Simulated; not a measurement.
# A spherical quantum dot from 21 to 31 electrons

Which level does each new electron take in a parabolic well with ω = 0.127 hartree*, with a point charge of +1 at the centre, and at which counts is the dot hardest to charge further? Each count tries a few candidate levels and keeps the lowest.

Program: a radial solver, version 2. Model: non-relativistic spin-polarised Kohn-Sham, PBE, spherically averaged shells. All values are calculated.

### Step 1. The system

- well: a parabolic well with ω = 0.127 hartree*, with a point charge of +1 at the centre
- functional: PBE
- levels: named by radial order: 1s, 1p, 1d, 2s, 1f and so on
- units: effective atomic units, hartree* and bohr*
- configuration carried in: 1s2 1p6 1d10 2s2 (N = 20, energy 28.940642)

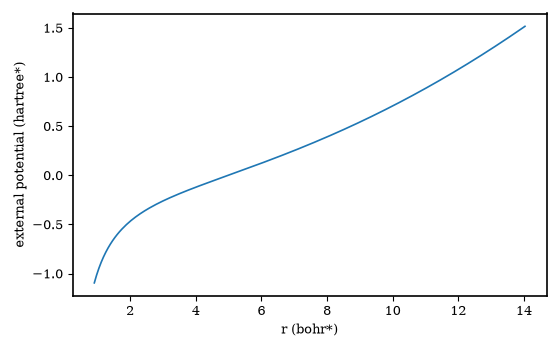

The external potential that the electrons feel.

### Step 2. N = 21

Next run: add 1f up. Settings:

```ini
kind = parabolic
xc = PBE
omega = 0.127  # hartree
z = 1  # e
electrons = 21
background = 0  # e
configuration = 1s2 1p6 1d10 2s2 1f(up 1, down 0)
```

Run with:

```sh
python run_model.py task.json out
```

task.json names the series; the program runs every candidate in turn, and a move starts from the lowest state found so far. In the records, mag is the spin moment and err the last SCF error; their hartree and bohr are effective units.

The program writes no log. Results of the run, from its result record (rounded, main fields):

```text
{
  "status": "converged",
  "energy_total [hartree]": 31.6384328,
  "energy_kinetic [hartree]": 1.981807,
  "energy_external [hartree]": 7.317899,
  "energy_hartree [hartree]": 25.51184,
  "energy_xc [hartree]": -3.173109,
  "energy_background [hartree]": 0.0,
  "orbitals [level, occupation, hartree, mean radius in bohr]": [
    ["1s up", 1, 2.59669, 3.1168],
    ["1p up", 3, 2.66078, 7.92639],
    ["1d up", 5, 2.69705, 8.58532],
    ["2s up", 1, 2.65899, 7.15643],
    ["1f up", 1, 2.74154, 9.09371],
    ["1s down", 1, 2.59617, 3.07993],
    ["1p down", 3, 2.66295, 7.82646],
    ["1d down", 5, 2.7002, 8.52133],
    ["2s down", 1, 2.6615, 7.10976]
  ],
  "r2_mean [bohr^2]": 66.73413,
  "mag [bohr magneton]": 1,
  "err": 1.9e-09
}
```

Next run: add 2p up. Changed: configuration = 1s2 1p6 1d10 2s2 2p(up 1, down 0).

Result:

```text
{
  "status": "converged",
  "energy_total [hartree]": 31.6753939,
  "energy_kinetic [hartree]": 1.980428,
  "energy_external [hartree]": 7.326363,
  "energy_hartree [hartree]": 25.52047,
  "energy_xc [hartree]": -3.151868,
  "energy_background [hartree]": 0.0,
  "orbitals [level, occupation, hartree, mean radius in bohr]": [
    ["1s up", 1, 2.60518, 3.66115],
    ["1p up", 3, 2.66029, 7.9125],
    ["1d up", 5, 2.69671, 8.59687],
    ["2s up", 1, 2.66324, 6.7953],
    ["2p up", 1, 2.7773, 7.35128],
    ["1s down", 1, 2.61074, 3.52991],
    ["1p down", 3, 2.66314, 8.05025],
    ["1d down", 5, 2.6982, 8.61772],
    ["2s down", 1, 2.66269, 6.80903]
  ],
  "r2_mean [bohr^2]": 66.80275,
  "mag [bohr magneton]": 1,
  "err": 6.7e-10
}
```

| candidate | configuration | above the lowest (hartree*) |
| --- | --- | --- |
| add 1f up | 1s2 1p6 1d10 2s2 1f(up 1, down 0) | lowest |
| add 2p up | 1s2 1p6 1d10 2s2 2p(up 1, down 0) | 0.0370 |

Kept: 1s2 1p6 1d10 2s2 1f(up 1, down 0).

From the same record, its empty bound levels (hartree) and its density (bohr, e/bohr³):

```text
empty: [["2p up", 2.7799], ["1g up", 2.7933], ["2d up", 2.8412], ["1f down", 2.7454], ["2p down", 2.781], ["1g down", 2.7976], ["2d down", 2.8423]]
r: [0.3268, 1.148, 1.969, 2.79, 3.611, 4.432, 5.253, 6.074, 6.896, 7.717, 8.538, 9.359, 10.18, 11.0, 11.82, 12.64, 13.46, 14.29, 15.11, 15.93]
n: [0.2034, 0.04555, 0.01289, 0.004768, 0.002863, 0.00286, 0.003498, 0.004232, 0.00472, 0.004734, 0.004188, 0.003191, 0.002031, 0.001044, 0.0004317, 0.0001469, 4.085e-05, 8.993e-06, 1.62e-06, 2.382e-07]
```

### Step 3. 22 electrons

Next run: add 1f up. Settings:

```ini
kind = parabolic
xc = PBE
omega = 0.127  # hartree
z = 1  # e
electrons = 22
background = 0  # e
configuration = 1s2 1p6 1d10 2s2 1f(up 2, down 0)
```

The program writes no log. Results of the run, from its result record (rounded, main fields):

```text
{
  "status": "converged",
  "energy_total [hartree]": 34.4234468,
  "energy_kinetic [hartree]": 2.071654,
  "energy_external [hartree]": 8.192694,
  "energy_hartree [hartree]": 27.47912,
  "energy_xc [hartree]": -3.320027,
  "energy_background [hartree]": 0.0,
  "orbitals [level, occupation, hartree, mean radius in bohr]": [
    ["1s up", 1, 2.68579, 3.05191],
    ["1p up", 3, 2.75007, 8.05494],
    ["1d up", 5, 2.78519, 8.71365],
    ["2s up", 1, 2.74741, 7.33965],
    ["1f up", 2, 2.82835, 9.21837],
    ["1s down", 1, 2.68475, 2.99429],
    ["1p down", 3, 2.75415, 7.85886],
    ["1d down", 5, 2.79111, 8.58937],
    ["2s down", 1, 2.75214, 7.2343]
  ],
  "r2_mean [bohr^2]": 69.12644,
  "mag [bohr magneton]": 2,
  "err": 5.6e-10
}
```

Next run: add 1f down. Changed: configuration = 1s2 1p6 1d10 2s2 1f(up 1, down 1).

Result:

```text
{
  "status": "converged",
  "energy_total [hartree]": 34.4270543,
  "energy_kinetic [hartree]": 2.070625,
  "energy_external [hartree]": 8.194374,
  "energy_hartree [hartree]": 27.47753,
  "energy_xc [hartree]": -3.315479,
  "energy_background [hartree]": 0.0,
  "orbitals [level, occupation, hartree, mean radius in bohr]": [
    ["1s up", 1, 2.68496, 3.01415],
    ["1p up", 3, 2.75199, 7.9613],
    ["1d up", 5, 2.78798, 8.65622],
    ["2s up", 1, 2.74958, 7.29963],
    ["1f up", 1, 2.83174, 9.18439],
    ["1s down", 1, 2.68496, 3.01415],
    ["1p down", 3, 2.75199, 7.9613],
    ["1d down", 5, 2.78798, 8.65622],
    ["2s down", 1, 2.74958, 7.29963],
    ["1f down", 1, 2.83174, 9.18439]
  ],
  "r2_mean [bohr^2]": 69.13369,
  "mag [bohr magneton]": 0,
  "err": 1.5e-09
}
```

Next run: add 2p up. Changed: configuration = 1s2 1p6 1d10 2s2 1f(up 1, down 0) 2p(up 1, down 0).

Result:

```text
{
  "status": "converged",
  "energy_total [hartree]": 34.4599311,
  "energy_kinetic [hartree]": 2.069641,
  "energy_external [hartree]": 8.201162,
  "energy_hartree [hartree]": 27.48593,
  "energy_xc [hartree]": -3.2968,
  "energy_background [hartree]": 0.0,
  "orbitals [level, occupation, hartree, mean radius in bohr]": [
    ["1s up", 1, 2.69424, 3.58892],
    ["1p up", 3, 2.74944, 8.03441],
    ["1d up", 5, 2.78476, 8.7211],
    ["2s up", 1, 2.75123, 6.98064],
    ["1f up", 1, 2.82786, 9.23942],
    ["2p up", 1, 2.86354, 7.39234],
    ["1s down", 1, 2.69946, 3.36413],
    ["1p down", 3, 2.7545, 8.10103],
    ["1d down", 5, 2.78916, 8.69397],
    ["2s down", 1, 2.75301, 7.02437]
  ],
  "r2_mean [bohr^2]": 69.19078,
  "mag [bohr magneton]": 2,
  "err": 1.6e-09
}
```

Next run: move 1f up to 1f down: the same state as a run above.

| candidate | configuration | above the lowest (hartree*) |
| --- | --- | --- |
| add 1f up | 1s2 1p6 1d10 2s2 1f(up 2, down 0) | lowest |
| add 1f down | 1s2 1p6 1d10 2s2 1f(up 1, down 1) | 0.00361 |
| add 2p up | 1s2 1p6 1d10 2s2 1f(up 1, down 0) 2p(up 1, down 0) | 0.0365 |
| move 1f up to 1f down | 1s2 1p6 1d10 2s2 1f(up 1, down 1) | 0.00361 |

The series goes on from 1s2 1p6 1d10 2s2 1f(up 2, down 0).

### Step 4. 23 electrons

Next run: add 1f up. Settings:

```ini
kind = parabolic
xc = PBE
omega = 0.127  # hartree
z = 1  # e
electrons = 23
background = 0  # e
configuration = 1s2 1p6 1d10 2s2 1f(up 3, down 0)
```

The program writes no log. Results of the run, from its result record (rounded, main fields):

```text
{
  "status": "converged",
  "energy_total [hartree]": 37.2948571,
  "energy_kinetic [hartree]": 2.15851,
  "energy_external [hartree]": 9.096116,
  "energy_hartree [hartree]": 29.5094,
  "energy_xc [hartree]": -3.469169,
  "energy_background [hartree]": 0.0,
  "orbitals [level, occupation, hartree, mean radius in bohr]": [
    ["1s up", 1, 2.77374, 2.99085],
    ["1p up", 3, 2.8383, 8.17745],
    ["1d up", 5, 2.87236, 8.83643],
    ["2s up", 1, 2.8349, 7.51355],
    ["1f up", 3, 2.91432, 9.33829],
    ["1s down", 1, 2.77221, 2.92383],
    ["1p down", 3, 2.84406, 7.88726],
    ["1d down", 5, 2.88078, 8.65433],
    ["2s down", 1, 2.84163, 7.34057]
  ],
  "r2_mean [bohr^2]": 71.45975,
  "mag [bohr magneton]": 3,
  "err": 1.3e-09
}
```

Next run: add 1f down. Changed: configuration = 1s2 1p6 1d10 2s2 1f(up 2, down 1).

Result:

```text
{
  "status": "converged",
  "energy_total [hartree]": 37.3016722,
  "energy_kinetic [hartree]": 2.156544,
  "energy_external [hartree]": 9.099265,
  "energy_hartree [hartree]": 29.50646,
  "energy_xc [hartree]": -3.460597,
  "energy_background [hartree]": 0.0,
  "orbitals [level, occupation, hartree, mean radius in bohr]": [
    ["1s up", 1, 2.77265, 2.9528],
    ["1p up", 3, 2.84002, 8.08848],
    ["1d up", 5, 2.87487, 8.78416],
    ["2s up", 1, 2.83682, 7.47802],
    ["1f up", 2, 2.91736, 9.30855],
    ["1s down", 1, 2.77214, 2.93163],
    ["1p down", 3, 2.84193, 7.99242],
    ["1d down", 5, 2.87765, 8.72408],
    ["2s down", 1, 2.83904, 7.41998],
    ["1f down", 1, 2.92075, 9.27218]
  ],
  "r2_mean [bohr^2]": 71.47288,
  "mag [bohr magneton]": 1,
  "err": 1.1e-09
}
```

Next run: add 2p up. Changed: configuration = 1s2 1p6 1d10 2s2 1f(up 2, down 0) 2p(up 1, down 0).

Result:

```text
{
  "status": "converged",
  "energy_total [hartree]": 37.3308299,
  "energy_kinetic [hartree]": 2.155768,
  "energy_external [hartree]": 9.104557,
  "energy_hartree [hartree]": 29.51453,
  "energy_xc [hartree]": -3.444028,
  "energy_background [hartree]": 0.0,
  "orbitals [level, occupation, hartree, mean radius in bohr]": [
    ["1s up", 1, 2.78212, 3.51558],
    ["1p up", 3, 2.83755, 8.15002],
    ["1d up", 5, 2.87186, 8.83984],
    ["2s up", 1, 2.83832, 7.16101],
    ["1f up", 2, 2.9138, 9.3562],
    ["2p up", 1, 2.94891, 7.43457],
    ["1s down", 1, 2.78695, 3.22546],
    ["1p down", 3, 2.84458, 8.14801],
    ["1d down", 5, 2.87887, 8.76732],
    ["2s down", 1, 2.84226, 7.20993]
  ],
  "r2_mean [bohr^2]": 71.51997,
  "mag [bohr magneton]": 3,
  "err": 4.8e-10
}
```

Next run: move 1f up to 1f down: the same state as a run above.

| candidate | configuration | above the lowest (hartree*) |
| --- | --- | --- |
| add 1f up | 1s2 1p6 1d10 2s2 1f(up 3, down 0) | lowest |
| add 1f down | 1s2 1p6 1d10 2s2 1f(up 2, down 1) | 0.00682 |
| add 2p up | 1s2 1p6 1d10 2s2 1f(up 2, down 0) 2p(up 1, down 0) | 0.0360 |
| move 1f up to 1f down | 1s2 1p6 1d10 2s2 1f(up 2, down 1) | 0.00682 |

The series goes on from 1s2 1p6 1d10 2s2 1f(up 3, down 0).

### Step 5. 24 electrons

Next run: add 1f up. Settings:

```ini
kind = parabolic
xc = PBE
omega = 0.127  # hartree
z = 1  # e
electrons = 24
background = 0  # e
configuration = 1s2 1p6 1d10 2s2 1f(up 4, down 0)
```

The program writes no log. Results of the run, from its result record (rounded, main fields):

```text
{
  "status": "converged",
  "energy_total [hartree]": 40.251807,
  "energy_kinetic [hartree]": 2.242582,
  "energy_external [hartree]": 10.02795,
  "energy_hartree [hartree]": 31.60146,
  "energy_xc [hartree]": -3.62019,
  "energy_background [hartree]": 0.0,
  "orbitals [level, occupation, hartree, mean radius in bohr]": [
    ["1s up", 1, 2.86058, 2.93391],
    ["1p up", 3, 2.92549, 8.29502],
    ["1d up", 5, 2.95858, 8.9546],
    ["2s up", 1, 2.92146, 7.6789],
    ["1f up", 4, 2.99943, 9.45419],
    ["1s down", 1, 2.85858, 2.86552],
    ["1p down", 3, 2.93276, 7.91151],
    ["1d down", 5, 2.96926, 8.71623],
    ["2s down", 1, 2.92999, 7.43142]
  ],
  "r2_mean [bohr^2]": 73.74042,
  "mag [bohr magneton]": 4,
  "err": 1.7e-09
}
```

Next run: add 1f down. Changed: configuration = 1s2 1p6 1d10 2s2 1f(up 3, down 1).

Result:

```text
{
  "status": "converged",
  "energy_total [hartree]": 40.2615163,
  "energy_kinetic [hartree]": 2.239744,
  "energy_external [hartree]": 10.03241,
  "energy_hartree [hartree]": 31.59736,
  "energy_xc [hartree]": -3.607994,
  "energy_background [hartree]": 0.0,
  "orbitals [level, occupation, hartree, mean radius in bohr]": [
    ["1s up", 1, 2.85927, 2.89604],
    ["1p up", 3, 2.92705, 8.20959],
    ["1d up", 5, 2.96087, 8.90646],
    ["2s up", 1, 2.92317, 7.64628],
    ["1f up", 3, 3.00219, 9.42792],
    ["1s down", 1, 2.85827, 2.86455],
    ["1p down", 3, 2.93064, 8.0195],
    ["1d down", 5, 2.96614, 8.78892],
    ["2s down", 1, 2.92739, 7.52183],
    ["1f down", 1, 3.00862, 9.35732]
  ],
  "r2_mean [bohr^2]": 73.75835,
  "mag [bohr magneton]": 2,
  "err": 2e-09
}
```

Next run: add 2p up. Changed: configuration = 1s2 1p6 1d10 2s2 1f(up 3, down 0) 2p(up 1, down 0).

Result:

```text
{
  "status": "converged",
  "energy_total [hartree]": 40.2872486,
  "energy_kinetic [hartree]": 2.239011,
  "energy_external [hartree]": 10.03634,
  "energy_hartree [hartree]": 31.60508,
  "energy_xc [hartree]": -3.593183,
  "energy_background [hartree]": 0.0,
  "orbitals [level, occupation, hartree, mean radius in bohr]": [
    ["1s up", 1, 2.86887, 3.44265],
    ["1p up", 3, 2.92463, 8.26052],
    ["1d up", 5, 2.95803, 8.95409],
    ["2s up", 1, 2.92451, 7.33614],
    ["1f up", 3, 2.99889, 9.4692],
    ["2p up", 1, 3.0334, 7.47728],
    ["1s down", 1, 2.87327, 3.10955],
    ["1p down", 3, 2.93344, 8.19104],
    ["1d down", 5, 2.9674, 8.83782],
    ["2s down", 1, 2.93045, 7.36984]
  ],
  "r2_mean [bohr^2]": 73.79665,
  "mag [bohr magneton]": 4,
  "err": 1.3e-09
}
```

Next run: move 1f up to 1f down: the same state as a run above.

| candidate | configuration | above the lowest (hartree*) |
| --- | --- | --- |
| add 1f up | 1s2 1p6 1d10 2s2 1f(up 4, down 0) | lowest |
| add 1f down | 1s2 1p6 1d10 2s2 1f(up 3, down 1) | 0.00971 |
| add 2p up | 1s2 1p6 1d10 2s2 1f(up 3, down 0) 2p(up 1, down 0) | 0.0354 |
| move 1f up to 1f down | 1s2 1p6 1d10 2s2 1f(up 3, down 1) | 0.00971 |

Lowest: 1s2 1p6 1d10 2s2 1f(up 4, down 0).

From the same record, its empty bound levels (hartree) and its density (bohr, e/bohr³):

```text
empty: [["2p up", 3.0366], ["1g up", 3.0473], ["2d up", 3.0951], ["1f down", 3.0125], ["2p down", 3.0399], ["1g down", 3.0619], ["2d down", 3.0989]]
r: [0.3435, 1.207, 2.07, 2.933, 3.796, 4.659, 5.522, 6.385, 7.248, 8.112, 8.975, 9.838, 10.7, 11.56, 12.43, 13.29, 14.15, 15.02, 15.88, 16.74]
n: [0.1968, 0.04129, 0.01118, 0.004115, 0.002631, 0.002792, 0.003483, 0.004228, 0.004727, 0.004766, 0.004238, 0.003225, 0.002024, 0.001004, 0.0003874, 0.0001217, 3.059e-05, 5.934e-06, 9.26e-07, 1.147e-07]
```

### Step 6. Electron number 25

Next run: add 1f up. Settings:

```ini
kind = parabolic
xc = PBE
omega = 0.127  # hartree
z = 1  # e
electrons = 25
background = 0  # e
configuration = 1s2 1p6 1d10 2s2 1f(up 5, down 0)
```

The program writes no log. Results of the run, from its result record (rounded, main fields):

```text
{
  "status": "converged",
  "energy_total [hartree]": 43.2934313,
  "energy_kinetic [hartree]": 2.324071,
  "energy_external [hartree]": 10.98796,
  "energy_hartree [hartree]": 33.75422,
  "energy_xc [hartree]": -3.772825,
  "energy_background [hartree]": 0.0,
  "orbitals [level, occupation, hartree, mean radius in bohr]": [
    ["1s up", 1, 2.94638, 2.88121],
    ["1p up", 3, 3.01167, 8.40847],
    ["1d up", 5, 3.04385, 9.06885],
    ["2s up", 1, 3.0071, 7.83634],
    ["1f up", 5, 3.08367, 9.56661],
    ["1s down", 1, 2.94392, 2.8171],
    ["1p down", 3, 3.02027, 7.93153],
    ["1d down", 5, 3.0566, 8.7751],
    ["2s down", 1, 3.01726, 7.50902]
  ],
  "r2_mean [bohr^2]": 75.97372,
  "mag [bohr magneton]": 5,
  "err": 1.2e-09
}
```

Next run: add 1f down. Changed: configuration = 1s2 1p6 1d10 2s2 1f(up 4, down 1).

Result:

```text
{
  "status": "converged",
  "energy_total [hartree]": 43.3057816,
  "energy_kinetic [hartree]": 2.320407,
  "energy_external [hartree]": 10.9936,
  "energy_hartree [hartree]": 33.7491,
  "energy_xc [hartree]": -3.757319,
  "energy_background [hartree]": 0.0,
  "orbitals [level, occupation, hartree, mean radius in bohr]": [
    ["1s up", 1, 2.94486, 2.84384],
    ["1p up", 3, 3.0131, 8.32581],
    ["1d up", 5, 3.04597, 9.02413],
    ["2s up", 1, 3.00865, 7.80555],
    ["1f up", 4, 3.0862, 9.54326],
    ["1s down", 1, 2.9434, 2.80964],
    ["1p down", 3, 3.01819, 8.04232],
    ["1d down", 5, 3.0535, 8.85071],
    ["2s down", 1, 3.01466, 7.60824],
    ["1f down", 1, 3.09539, 9.43994]
  ],
  "r2_mean [bohr^2]": 75.99562,
  "mag [bohr magneton]": 3,
  "err": 5.5e-10
}
```

Next run: add 2p up. Changed: configuration = 1s2 1p6 1d10 2s2 1f(up 4, down 0) 2p(up 1, down 0).

Result:

```text
{
  "status": "converged",
  "energy_total [hartree]": 43.3283329,
  "energy_kinetic [hartree]": 2.319562,
  "energy_external [hartree]": 10.99629,
  "energy_hartree [hartree]": 33.75647,
  "energy_xc [hartree]": -3.743986,
  "energy_background [hartree]": 0.0,
  "orbitals [level, occupation, hartree, mean radius in bohr]": [
    ["1s up", 1, 2.95453, 3.37135],
    ["1p up", 3, 3.01072, 8.36678],
    ["1d up", 5, 3.04326, 9.0646],
    ["2s up", 1, 3.00981, 7.50567],
    ["1f up", 4, 3.08313, 9.57897],
    ["2p up", 1, 3.11702, 7.52008],
    ["1s down", 1, 2.95848, 3.01268],
    ["1p down", 3, 3.02114, 8.22997],
    ["1d down", 5, 3.05479, 8.90546],
    ["2s down", 1, 3.01761, 7.50761]
  ],
  "r2_mean [bohr^2]": 76.02613,
  "mag [bohr magneton]": 5,
  "err": 1.9e-09
}
```

Next run: move 1f up to 1f down: the same state as a run above.

| candidate | configuration | above the lowest (hartree*) |
| --- | --- | --- |
| add 1f up | 1s2 1p6 1d10 2s2 1f(up 5, down 0) | lowest |
| add 1f down | 1s2 1p6 1d10 2s2 1f(up 4, down 1) | 0.0124 |
| add 2p up | 1s2 1p6 1d10 2s2 1f(up 4, down 0) 2p(up 1, down 0) | 0.0349 |
| move 1f up to 1f down | 1s2 1p6 1d10 2s2 1f(up 4, down 1) | 0.0124 |

Lowest: 1s2 1p6 1d10 2s2 1f(up 5, down 0).

### Step 7. N = 26

Next run: add 1f up. Settings:

```ini
kind = parabolic
xc = PBE
omega = 0.127  # hartree
z = 1  # e
electrons = 26
background = 0  # e
configuration = 1s2 1p6 1d10 2s2 1f(up 6, down 0)
```

The program writes no log. Results of the run, from its result record (rounded, main fields):

```text
{
  "status": "converged",
  "energy_total [hartree]": 46.4188697,
  "energy_kinetic [hartree]": 2.403161,
  "energy_external [hartree]": 11.97591,
  "energy_hartree [hartree]": 35.96666,
  "energy_xc [hartree]": -3.926864,
  "energy_background [hartree]": 0.0,
  "orbitals [level, occupation, hartree, mean radius in bohr]": [
    ["1s up", 1, 3.03117, 2.83274],
    ["1p up", 3, 3.09686, 8.5184],
    ["1d up", 5, 3.12821, 9.17971],
    ["2s up", 1, 3.09183, 7.98648],
    ["1f up", 6, 3.16706, 9.67597],
    ["1s down", 1, 3.02826, 2.7768],
    ["1p down", 3, 3.10667, 7.94732],
    ["1d down", 5, 3.14285, 8.83097],
    ["2s down", 1, 3.10347, 7.57505]
  ],
  "r2_mean [bohr^2]": 78.16412,
  "mag [bohr magneton]": 6,
  "err": 1.4e-09
}
```

Next run: add 1f down. Changed: configuration = 1s2 1p6 1d10 2s2 1f(up 5, down 1).

Result:

```text
{
  "status": "converged",
  "energy_total [hartree]": 46.4336509,
  "energy_kinetic [hartree]": 2.398709,
  "energy_external [hartree]": 11.98262,
  "energy_hartree [hartree]": 35.96063,
  "energy_xc [hartree]": -3.908308,
  "energy_background [hartree]": 0.0,
  "orbitals [level, occupation, hartree, mean radius in bohr]": [
    ["1s up", 1, 3.02947, 2.79611],
    ["1p up", 3, 3.09818, 8.438],
    ["1d up", 5, 3.13017, 9.1379],
    ["2s up", 1, 3.09324, 7.95676],
    ["1f up", 5, 3.1694, 9.65513],
    ["1s down", 1, 3.02755, 2.76451],
    ["1p down", 3, 3.10461, 8.06075],
    ["1d down", 5, 3.13977, 8.90945],
    ["2s down", 1, 3.10089, 7.68143],
    ["1f down", 1, 3.18112, 9.52015]
  ],
  "r2_mean [bohr^2]": 78.1893,
  "mag [bohr magneton]": 4,
  "err": 1.5e-09
}
```

Next run: add 2p up. Changed: configuration = 1s2 1p6 1d10 2s2 1f(up 5, down 0) 2p(up 1, down 0).

Result:

```text
{
  "status": "converged",
  "energy_total [hartree]": 46.4532307,
  "energy_kinetic [hartree]": 2.397607,
  "energy_external [hartree]": 11.98415,
  "energy_hartree [hartree]": 35.96769,
  "energy_xc [hartree]": -3.896217,
  "energy_background [hartree]": 0.0,
  "orbitals [level, occupation, hartree, mean radius in bohr]": [
    ["1s up", 1, 3.03916, 3.30264],
    ["1p up", 3, 3.09584, 8.46944],
    ["1d up", 5, 3.12759, 9.17191],
    ["2s up", 1, 3.09423, 7.66934],
    ["1f up", 5, 3.16652, 9.68594],
    ["2p up", 1, 3.19978, 7.5627],
    ["1s down", 1, 3.04264, 2.9317],
    ["1p down", 3, 3.10771, 8.26471],
    ["1d down", 5, 3.1411, 8.97026],
    ["2s down", 1, 3.10376, 7.62627]
  ],
  "r2_mean [bohr^2]": 78.21283,
  "mag [bohr magneton]": 6,
  "err": 5.6e-10
}
```

| candidate | configuration | above the lowest (hartree*) |
| --- | --- | --- |
| add 1f up | 1s2 1p6 1d10 2s2 1f(up 6, down 0) | lowest |
| add 1f down | 1s2 1p6 1d10 2s2 1f(up 5, down 1) | 0.0148 |
| add 2p up | 1s2 1p6 1d10 2s2 1f(up 5, down 0) 2p(up 1, down 0) | 0.0344 |

The series goes on from 1s2 1p6 1d10 2s2 1f(up 6, down 0).

[end of part 1 of 3]
